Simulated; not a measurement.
## RbPt (built on the sites of a database entry of LiPt): following an unstable mode

Which phase does RbPt (built on the sites of a database entry of LiPt) fall into along its unstable mode, and how much energy does it gain?

Program: an electronic-structure code. Level of theory: DFT PBEsol, scalar-relativistic, plane waves, PAW. Results are calculated unless marked as measured.

The structure was built from a prototype and need not be the compound's stable phase.

## (1) Set-up

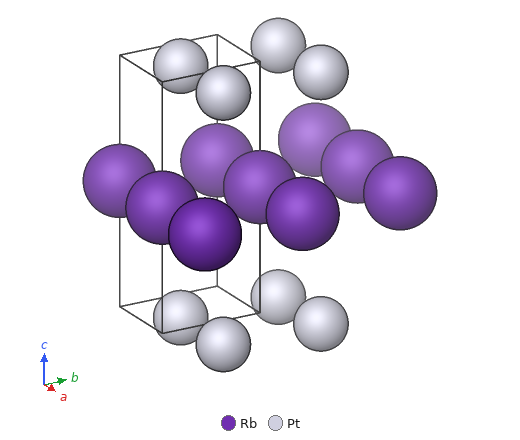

Start, viewed slightly off an axis; rubidium purple, platinum light grey. 2×2×1 cells are drawn. Some periodic images of atoms are drawn too.

## (2) The dispersion

The cell comes from relaxations at this level that are not shown. Stability and thermal properties need the whole zone. Linear response on a 3×3×2 q mesh gives force constants as far as a supercell of that size would.

Input file input.yaml:

```yaml
crystal:
  lattice:
    - [3.0415158778, 0.0, 0.0]
    - [-1.5207579389, 2.6340300162, 0.0]
    - [0.0, 0.0, 5.4261023102]
  atoms:
    - { symbol: Rb, position: [0.0, 0.0, 0.5] }
    - { symbol: Pt, position: [0.6666666667, 0.3333333333, 0.0] }
kpoints:
  mp_grid: { grid: [15, 15, 8] }
hamiltonian:
  xc: pbesol
scf:
  occupations: { method: methfessel_paxton, width: 0.2 }
output:
  eigenvalues: true
phonons:
  method: dfpt
  qmesh: [3, 3, 2]
  temperatures: { t_max: 1000, t_step: 50 }
  qpath:
    path:
      - [[0.0, 0.0, 0.0], [0.5, 0.0, 0.0], [0.33333333, 0.33333333, 0.0], [0.0, 0.0, 0.0], [0.0, 0.0, 0.5], [0.5, 0.0, 0.5], [0.33333333, 0.33333333, 0.5], [0.0, 0.0, 0.5]]
      - [[0.5, 0.0, 0.5], [0.5, 0.0, 0.0]]
      - [[0.33333333, 0.33333333, 0.5], [0.33333333, 0.33333333, 0.0]]
    npoints: 10
```

On the command line:

```bash
dft run input.yaml --threads 8 --pin off --max-ram 14336MiB --backend cpu --events-out ev --progress --plain --runs-dir out
```

Numbers of over 12 decimals in the logs are rounded to 6 here.

The program printed:

```text
Engine: dft, x86_64-unknown-linux-gnu
Pseudopotentials: kind: paw
Pseudopotential: Rb, paw, valence charge 9, recommended cutoff 420 eV (normal), Rb.paw
Pseudopotential: Pt, paw, valence charge 18, recommended cutoff 420 eV (normal), Pt.paw
Functional definition: PBEsol
  exchange = pbesol_x
  correlation = pbesol_c
Crystal: 2 atoms, lattice volume = 43.471 Å³
Basis set: ecut = 420 eV, 859 PW (Γ), exchange–correlation on 48×48×80 points (8 copies of the dense FFT grid, shifted against one another)
Bands: 18, of which v1, the nominal top of the filled ones, is band 14 counted from 1 (13 counted from 0)
Symmetry: 12 space group operations
k-points: 135 of 1800 (time reversal used)
Non-local potential: Rb, projectors of the file, l = 0: 3, l = 1: 2, l = 2: 2
Non-local potential: Pt, projectors of the file, l = 0: 3, l = 1: 2, l = 2: 2, l = 3: 1
PAW form: soft (Blöchl's): semilocal exchange-correlation on the pseudo side does not see the compensation charge
PAW frozen core: Rb, regenerated for the run's functional, and the local potential with it (the file was generated under x = pbe(κ = 0.804, μ = 0.219515), c = pbe(β = 0.066725))
PAW frozen core: Pt, regenerated for the run's functional, and the local potential with it (the file was generated under x = pbe(κ = 0.804, μ = 0.219515), c = pbe(β = 0.066725))
PAW one-centre angular grid: Rb, 110 points (default); XC on 64 Gauss nodes
PAW one-centre angular grid: Pt, 590 points (default); XC on 64 Gauss nodes
Initial density: superposition of atomic densities (neutral atoms: chi_scale 0, normalization atom), corrected by the library's trained network
Initial wavefunctions: pseudopotential atomic-orbital guess
Functional: x = pbesol(κ = 0.804, μ = 0.123457), c = pbesol(β = 0.046)
SCF iter   1: F=—  HF=-15599.773188 eV  |F-HF|=—  |Δ(HF+E_count)|=         —  Δρ=4.88e-3  dr2=5.23e-3  ethr=1.77e-3  ⟨swp⟩=5.6  Hψ=12660  notcnv=0
preconditioner: auto → Kerker (q_TF=auto, 2.520 Å⁻¹)  [metal: Δε(μ)=0.012 eV  Ē_g=10.036 eV  σ=0.200 eV  W_gap=0.05  n_scr=10 (ndim 8)  ℏωp=23.2 eV  f_vac=0.000  D(μ)=1.20/eV (n_scr^D=2)]
SCF iter   2: F=—  HF=-15599.773390 eV  |F-HF|=—  |Δ(HF+E_count)|=   2.02e-4  S|Δr|=    0.00e0  Δρ=2.79e-3  dr2=2.64e-3  ethr=1.94e-5  ⟨swp⟩=2.3  Hψ=4515  notcnv=0
SCF iter   3: F=—  HF=-15599.773023 eV  |F-HF|=—  |Δ(HF+E_count)|=   3.67e-4  S|Δr|=    0.00e0  Δρ=1.27e-3  dr2=8.24e-4  ethr=9.80e-6  ⟨swp⟩=2.1  Hψ=3511  notcnv=0
SCF iter   4: F=—  HF=-15599.772880 eV  |F-HF|=—  |Δ(HF+E_count)|=   1.43e-4  S|Δr|=    0.00e0  Δρ=3.74e-4  dr2=8.27e-5  ethr=3.05e-6  ⟨swp⟩=2.1  Hψ=3007  notcnv=0
SCF iter   5: F=—  HF=-15599.772874 eV  |F-HF|=—  |Δ(HF+E_count)|=   6.03e-6  S|Δr|=    0.00e0  Δρ=1.83e-4  dr2=4.21e-5  ethr=3.06e-7  ⟨swp⟩=2.0  Hψ=3114  notcnv=0
SCF iter   6: F=—  HF=-15599.772868 eV  |F-HF|=—  |Δ(HF+E_count)|=   5.52e-6  S|Δr|=    0.00e0  Δρ=9.43e-5  dr2=1.18e-5  ethr=1.56e-7  ⟨swp⟩=1.0  Hψ=2399  notcnv=0
SCF iter   7: F=—  HF=-15599.772866 eV  |F-HF|=—  |Δ(HF+E_count)|=   1.76e-6  S|Δr|=    0.00e0  Δρ=3.54e-5  dr2=1.85e-6  ethr=4.37e-8  ⟨swp⟩=1.0  Hψ=2404  notcnv=0
SCF iter   8: F=—  HF=-15599.772865 eV  |F-HF|=—  |Δ(HF+E_count)|=   1.27e-6  S|Δr|=    0.00e0  Δρ=8.93e-6  dr2=1.07e-7  ethr=6.85e-9  ⟨swp⟩=1.7  Hψ=2685  notcnv=0
SCF iter   9: F=—  HF=-15599.772865 eV  |F-HF|=—  |Δ(HF+E_count)|=   1.47e-8  S|Δr|=    0.00e0  Δρ=1.44e-6  dr2=7.44e-10  ethr=3.98e-10  ⟨swp⟩=2.2  Hψ=3289  notcnv=0
SCF iter  10: F=—  HF=-15599.772865 eV  |F-HF|=—  |Δ(HF+E_count)|=  5.00e-10  S|Δr|=    0.00e0  Δρ=3.23e-7  dr2=5.54e-11  ethr=2.75e-12  ⟨swp⟩=2.1  Hψ=3794  notcnv=0
SCF iter  11: F=-15599.772865 eV  HF=-15599.772865 eV  |F-HF|=3.64e-12  |Δ(HF+E_count)|=  3.64e-12  S|Δr|=    0.00e0  Δρ=8.24e-8  dr2=3.34e-12  ethr=1.00e-12  ⟨swp⟩=7.0  Hψ=11336  notcnv=0
SCF 1 converged in 11 iterations: F = -15599.772865 eV  dr2 = 3.34e-12
  greatest PAW one-centre occupation: 1.000 electrons in one spin orbital (limit 2), on the Pt atom at site 1 (counted from 0), in its partial waves of l = 0
phonons: the bands overlap, so this run is a metal and interpolates without the dipole-dipole term. If the crystal is really an insulator or semiconductor, its LO-TO splitting is missing
NSCF: frozen V_eff on 135 k-points
WARN: eigensolver did not converge in 4 slots of this pass, the one above among them; of largest residual over every band (k=25): 1 band(s) unlocked (lowest unlocked band 17, counted from 0; max residual 1.23e-5 eV among the unlocked bands, 1.23e-5 eV over every band); of lowest unlocked band (k=25): band 17
NSCF: frozen V_eff on 320 k-points
DFPT response loops at q = (0, 0, 0) (fractional): preconditioner auto → Kerker (q_TF=auto, 2.520 Å⁻¹) (partly filled bands, converged f_vac=0.000); β = 1.00, the filter's whole step (`scf.mixing.beta` (0.50) is not read by the response loops under this deck's `scf.mixing.preconditioner`; to damp them name `kerker` or `kerker_dos`, under which they read `scf.mixing.beta`, and type it under 1.00, their step now; both keys bind the ground state too); Broyden in place of MSR1
NSCF: frozen V_eff on 640 k-points
DFPT response loops at q = (0, 0, -0.5) (fractional): mixed as the last ones told, above
NSCF: frozen V_eff on 1200 k-points
DFPT response loops at q = (0, 0.333333, 0) (fractional): mixed as the last ones told, above
NSCF: frozen V_eff on 1200 k-points
DFPT response loops at q = (0, 0.333333, -0.5) (fractional): mixed as the last ones told, above
NSCF: frozen V_eff on 1200 k-points
DFPT response loops at q = (0.333333, 0.333333, 0) (fractional): mixed as the last ones told, above
NSCF: frozen V_eff on 1200 k-points
DFPT response loops at q = (0.333333, 0.333333, -0.5) (fractional): mixed as the last ones told, above
SCF converged after 11 iterations
Stability not checked: this state was not tested for a lower state beside it, because cold or Methfessel-Paxton smearing, or corrected tetrahedra, fill the levels in a way that the test cannot read (fill_not_monotonic; see scf.lower_state_search)
Free energy (F): -15599.772865 eV
Harris-Foulkes:  -15599.772865 eV  (|F-HF|=3.64e-12)
Internal energy: -15599.767923 eV  (E = F + TS)
E sigma→0 (E₀):  -15599.771630 eV
Entropy (-TS):   -0.004942 eV (-2.471 meV/atom)
Fermi energy:    13.993796 eV
--- Per-component energies (eV) ---
  E_band       = -288.623041
  E_kinetic    = 833.973322
  E_local      = -2730.870847  (includes V_loc(G=0)·N_el)
  E_nonlocal   = 379.262736
  E_hartree    = 999.532165
  E_xc         = -390.257817
  E_vxc        = -439.617320  (∫ρ·V_xc dr)
  E_paw        = -11886.241001  (= ΣΔE_a)
  E_vpaw       = -330.435418  (= ΣTr[D̂ρ^β])
  E_aug_tail   = 0.000183  (compensation charges beyond the density's cutoff)
  E_ewald      = -2805.577316
  E_core_change = 0.410652  (= ΣΔE_core)
  E_smearing   = -0.004942  (= −TS)
  E_closure    = 0.000000  (closes the sum)
  Σ components = -15599.772865   (vs F -15599.772865, Δ=0.00e0)
--- Band table (eV; the first three rows and the last of 135) ---
  k-point 0: bands = [... 10 lower, 11.7515, 11.7515, 12.9783, 12.9783, 15.9231, 16.8307, 19.7450, 19.7450]
  k-point 1: bands = [... 10 lower, 11.7484, 11.7484, 12.9785, 12.9785, 15.6502, 16.7118, 19.7707, 19.7707]
  k-point 2: bands = [... 10 lower, 11.7410, 11.7410, 12.9787, 12.9787, 14.8507, 16.5608, 19.8355, 19.8355]
  k-point 134: bands = [... 10 lower, 11.4124, 11.5349, 11.7112, 15.9784, 16.5352, 18.6569, 19.6492, 20.3659]
--- Phonons (Γ-DFPT): 4 representative perturbations + reference (Σ response iterations 12) ---
  ASR residual: 9.029e-5 → 0.000e0 eV/Å²; symmetrization residual: 3.561e-5 eV/Å²
  ASR residual per site (eV/Å²): 9.03e-5 2.26e-5
  Γ frequencies (cm⁻¹): 0.00 0.00 0.00 36.09 36.09 133.08
--- Phonons (arbitrary-q DFPT): 6 irreducible q on the 3×3×2 mesh ---
  q = [0.0000, 0.0000, 0.0000] (star 1, of the zone-centre solve; hermiticity 1.84e-5, symmetrization 2.29e-12): -0.00 -0.00 0.00 36.09 36.09 133.08
  q = [0.0000, 0.0000, -0.5000] (star 1, 4 solved perturbations in 910 linear systems a pass and spin channel, the states on 320 of 1800 k-point pairs; hermiticity 1.60e-12, symmetrization 1.68e-12): 19.62 19.62 32.02 32.02 93.13 121.29
  q = [0.0000, 0.3333, 0.0000] (star 6, 6 solved perturbations on 600 of 1800 k-point pairs; hermiticity 6.79e-6, symmetrization 1.28e-14): 19.98 23.71 37.60 94.58 113.27 180.72
  q = [0.0000, 0.3333, -0.5000] (star 6, 6 solved perturbations on 600 of 1800 k-point pairs; hermiticity 6.70e-6, symmetrization 4.00e-14): -44.62 29.95 91.91 93.33 96.87 180.88
  q = [0.3333, 0.3333, 0.0000] (star 2, 4 solved perturbations in 1660 linear systems a pass and spin channel, the states on 600 of 1800 k-point pairs; hermiticity 2.77e-6, symmetrization 1.43e-7): -26.02 -16.07 39.01 105.42 173.36 173.50
  q = [0.3333, 0.3333, -0.5000] (star 2, 4 solved perturbations in 1660 linear systems a pass and spin channel, the states on 600 of 1800 k-point pairs; hermiticity 9.91e-6, symmetrization 2.93e-10): -67.36 -20.82 79.65 98.33 172.45 176.40
  sum rule: each row above includes the acoustic sum rule's correction from the zone centre's row sums; it moved no ω² by more than (0.54 cm⁻¹)²
  mesh force constants: q→R imaginary residual 1.74e-16; ASR residual 9.029e-5 → 0.000e0 eV/Å²; symmetrization residual 6.217e-15 eV/Å²
  interpolated dispersion: 93 rows × 6 modes
  density of states and harmonic sums: on the 24×24×12 q-mesh, interpolated from the force constants of a 3×3×2 supercell (no non-analytic term)
  largest difference from the sums on the solved wave vectors: F 8.31e-3 eV, S 1.05e-5 and C_V 5.37e-6 eV/K
  zero-point energy: 0.028970 eV/cell   skipped modes (ω ≤ 0): 389, of them read as no rigid motion or as one in doubt: 386 (9.692e-1 modes/cell left out, lowest -67.36 cm⁻¹)   left out of the sums: 1.62e-1 of the cell's modes: C_V's classical limit lies that fraction below 3 k_B per atom; for a crystal, a wire or a layer, F and S can be off by more, and a phonons.interpolated_qmesh denser along its periods is the remedy for the sampling
```

Elapsed: 56 s, on 8 threads of Intel Xeon 6975P-C (Granite Rapids), shared host; peak memory 1.4 GiB; 6.9 min of CPU time.

The column dr2 measures how far the density is from self-consistency, as an energy; F and HF (Harris–Foulkes) agree once it is small.

This step gave:

| Item | Value |
| --- | --- |
| volume per atom | 21.74 Å³ |
| gap on the k-mesh | 0 eV |
| sum-rule residual before enforcement | 9.03e-5 eV/Å² |
| lowest frequency on the path | -67.36 cm⁻¹ |
| point group | -6m2 |
| highest frequency on the path or at a solved wavevector | 207.6 cm⁻¹ |
| highest optical mode at the zone centre (no LO-TO term) | 133.1 cm⁻¹ |
| lowest optical zone-centre mode | 36.09 cm⁻¹ |
| lowest mode on the q mesh (acoustic modes at Γ apart) | -67.36 cm⁻¹ |

Frequencies (cm⁻¹) solved at each irreducible wavevector; negative means imaginary. Frequencies by wavevector, by row:

```
q in reciprocal lattice units  star  mode 1  mode 2  mode 3  mode 4  mode 5  mode 6
                        0 0 0     1       0       0       0    36.1    36.1   133.1
                     0 0 -0.5     1    19.6    19.6      32      32    93.1   121.3
                   0 0.3333 0     6      20    23.7    37.6    94.6   113.3   180.7
                0 0.3333 -0.5     6   -44.6    29.9    91.9    93.3    96.9   180.9
              0.3333 0.3333 0     2     -26   -16.1      39   105.4   173.4   173.5
           0.3333 0.3333 -0.5     2   -67.4   -20.8    79.7    98.3   172.4   176.4
```

Interpolated from a 3×3×2 q mesh. The phonon branches at the labelled points (cm⁻¹):

```
    point  branch 1  branch 2  branch 3  branch 4  branch 5  branch 6
        Γ         0         0         0        36        36       133
        M         9        20        40       106       107       208
        K       -26       -16        39       105       173       174
        Γ         0         0         0        36        36       133
        A        20        20        32        32        93       121
        L       -60        27        85       100       104       208
        H       -67       -21        80        98       172       176
        A        20        20        32        32        93       121
jump to L       -60        27        85       100       104       208
        M         9        20        40       106       107       208
jump to H       -67       -21        80        98       172       176
        K       -26       -16        39       105       173       174
```

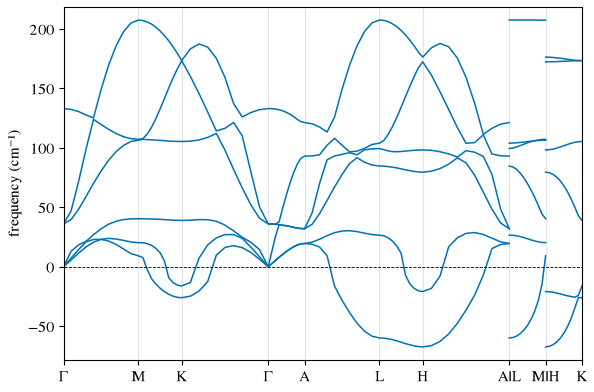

Phonon branches along the path.

Symmetry leaves 6 wavevectors to solve. The lowest mode among them, the acoustic zeros apart, lies at q = (0.333, 0.333, -0.5) and is imaginary, 67.4i cm⁻¹, so the energy falls along it.

## (3) The mode frozen in, largest atomic shift 0 Å

The mode followed lies at q = (0, 0.333, -0.5) with frequency 44.6i cm⁻¹, one of the unstable modes though not the softest. At small amplitude the distorted cell has space group no. 38 by a symmetry search on the positions. The undistorted cell that holds it gives the zero of energy on the same k mesh.

System of this step: RbPt (built on the sites of a database entry of LiPt). Symmetry: P-6m2, No. 187, hexagonal system. Conventional cell: a = 3.042 Å, b = 3.042 Å, c = 5.426 Å, α = 90.00°, β = 90.00°, γ = 120.00°. Rb has 6 Rb at 3.04 Å and 6 Pt at 3.23 Å nearest. Nearest to Pt lie 6 Pt at 3.04 Å and 6 Rb at 3.23 Å. Farther neighbours are not listed.

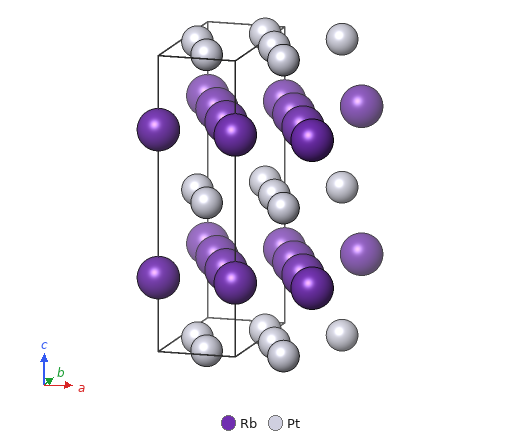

The cell of this step (rubidium purple, platinum light grey). 2×1×1 cells are drawn. Some periodic images of atoms are drawn too.

Input file input.yaml:

```yaml
crystal:
  lattice:
    - [3.0415158778, 0.0, 0.0]
    - [-1.520757939, 7.9020900486, 0.0]
    - [0.0, 0.0, 10.8522046204]
  atoms:
    - { symbol: Rb, position: [0.0, 0.0, 0.25] }
    - { symbol: Rb, position: [0.0, 0.0, 0.75] }
    - { symbol: Rb, position: [0.6666666667, 0.3333333333, 0.25] }
    - { symbol: Rb, position: [0.6666666667, 0.3333333333, 0.75] }
    - { symbol: Rb, position: [0.3333333333, 0.6666666667, 0.25] }
    - { symbol: Rb, position: [0.3333333333, 0.6666666667, 0.75] }
    - { symbol: Pt, position: [0.5555555556, 0.1111111111, 0.0] }
    - { symbol: Pt, position: [0.5555555556, 0.1111111111, 0.5] }
    - { symbol: Pt, position: [0.2222222222, 0.4444444444, 0.0] }
    - { symbol: Pt, position: [0.2222222222, 0.4444444444, 0.5] }
    - { symbol: Pt, position: [0.8888888889, 0.7777777778, 0.0] }
    - { symbol: Pt, position: [0.8888888889, 0.7777777778, 0.5] }
kpoints:
  mp_grid: { grid: [12, 12, 4] }
hamiltonian:
  xc: pbesol
scf:
  occupations: { method: methfessel_paxton, width: 0.2 }
output:
  forces: true
  stress: true
  eigenvalues: true
```

The program printed:

```text
[...]
Crystal: 12 atoms, lattice volume = 260.825 Å³
Basis set: ecut = 420 eV, 5103 PW (Γ), exchange–correlation on 48×108×150 points (8 copies of the dense FFT grid, shifted against one another)
Bands: 98, of which v1, the nominal top of the filled ones, is band 81 counted from 1 (80 counted from 0)
Symmetry: 24 space group operations
[...]
k-point 0: bands = [... 77 lower, 12.9669, 12.9728, 12.9729, 13.2249, 13.3220, 13.3220, 13.3351, 13.3351, ... 13 higher]
  k-point 1: bands = [... 77 lower, 12.9670, 12.9730, 12.9731, 13.3243, 13.3243, 13.3336, 13.3336, 13.8444, ... 13 higher]
  k-point 2: bands = [... 77 lower, 12.9671, 12.9732, 12.9732, 13.3293, 13.3293, 13.3293, 13.3293, 14.8521, ... 13 higher]
  k-point 128: bands = [... 77 lower, 13.3000, 14.7340, 14.7340, 14.7340, 14.7340, 15.2574, 15.2574, 15.6776, ... 13 higher]
[key lines of the parts left out:]
SCF converged after 8 iterations
Free energy (F): -93598.652236 eV
Fermi energy:    14.012733 eV
P = ⅓ Tr σ = -0.0740 GPa (-0.740 kbar)
```

It took 15 s on 8 threads; peak memory 2.6 GiB.

Numbers from this step:

```yaml
pressure: -0.07401 GPa
energy_from_the_undistorted_cell: 0 meV/atom
```

The run ends at a pressure of -0.07 GPa, with forces up to 0.0013 eV/Å.

## (4) The mode frozen in, largest atomic shift 0.22 Å

The atoms are moved along the unstable eigenvector, the largest shift by 0.22 Å, with the cell fixed.

Input file input.yaml:

```yaml
crystal:
  lattice:
    - [3.0415158778, 0.0, 0.0]
    - [-1.520757939, 7.9020900486, 0.0]
    - [0.0, 0.0, 10.8522046204]
  atoms:
    - { symbol: Rb, position: [0.0, 0.0, 0.2651309206] }
    - { symbol: Rb, position: [0.0, 0.0, 0.7348690794] }
    - { symbol: Rb, position: [0.6666666667, 0.3333333333, 0.2484413934] }
    - { symbol: Rb, position: [0.6666666667, 0.3333333333, 0.7515586066] }
    - { symbol: Rb, position: [0.3333333333, 0.6666666667, 0.2364276295] }
    - { symbol: Rb, position: [0.3333333333, 0.6666666667, 0.7635723705] }
    - { symbol: Pt, position: [0.5477519494, 0.0955038989, 0.0] }
    - { symbol: Pt, position: [0.5633591617, 0.1267183234, 0.5] }
    - { symbol: Pt, position: [0.2161052386, 0.4322104773, 0.0] }
    - { symbol: Pt, position: [0.2283392058, 0.4566784116, 0.5] }
    - { symbol: Pt, position: [0.9028092567, 0.8056185134, 0.0] }
    - { symbol: Pt, position: [0.8749685211, 0.7499370421, 0.5] }
kpoints:
  mp_grid: { grid: [12, 12, 4] }
hamiltonian:
  xc: pbesol
scf:
  occupations: { method: methfessel_paxton, width: 0.2 }
output:
  forces: true
  stress: true
  eigenvalues: true
```

The program printed:

```text
[...]
Crystal: 12 atoms, lattice volume = 260.825 Å³
Basis set: ecut = 420 eV, 5103 PW (Γ), exchange–correlation on 48×108×150 points (8 copies of the dense FFT grid, shifted against one another)
Bands: 98, of which v1, the nominal top of the filled ones, is band 81 counted from 1 (80 counted from 0)
Symmetry: 4 space group operations
[...]
k-point 0: bands = [... 77 lower, 12.9468, 12.9878, 12.9952, 13.0349, 13.0760, 13.2247, 13.7594, 13.7631, ... 13 higher]
  k-point 1: bands = [... 77 lower, 12.9508, 12.9873, 12.9949, 13.0361, 13.0768, 13.7597, 13.7633, 13.8341, ... 13 higher]
  k-point 2: bands = [... 77 lower, 12.9529, 12.9870, 12.9945, 13.0373, 13.0777, 13.7600, 13.7635, 14.8224, ... 13 higher]
  k-point 128: bands = [... 77 lower, 13.4304, 14.6825, 14.6832, 14.7567, 14.7585, 15.2203, 15.2336, 15.6070, ... 13 higher]
[key lines of the parts left out:]
SCF converged after 9 iterations
Free energy (F): -93598.723462 eV
Fermi energy:    14.042243 eV
P = ⅓ Tr σ = 1.1989 GPa (11.989 kbar)
```

The job ended after 16 s (8 threads; peak memory 2.6 GiB).

Numbers from this step:

| Quantity | Value |
| --- | --- |
| pressure | 1.199 GPa |
| energy from the undistorted cell | -5.855 meV/atom |

The energy, extrapolated to zero smearing, is -5.86 meV/atom against the undistorted cell.

The run ends at a pressure of 1.20 GPa, with forces up to 0.41 eV/Å.

[end of part 1 of 2]

[Logs are printed without paths, hosts, clocks, repeated set-up lines and the standing remarks that a program may print on its own settings, such as how far it seeks lower states.]

[Hosts, paths, dates, database ids (printed as entryN), source tags and the programs' standing remarks are cut or masked in the printed files.]
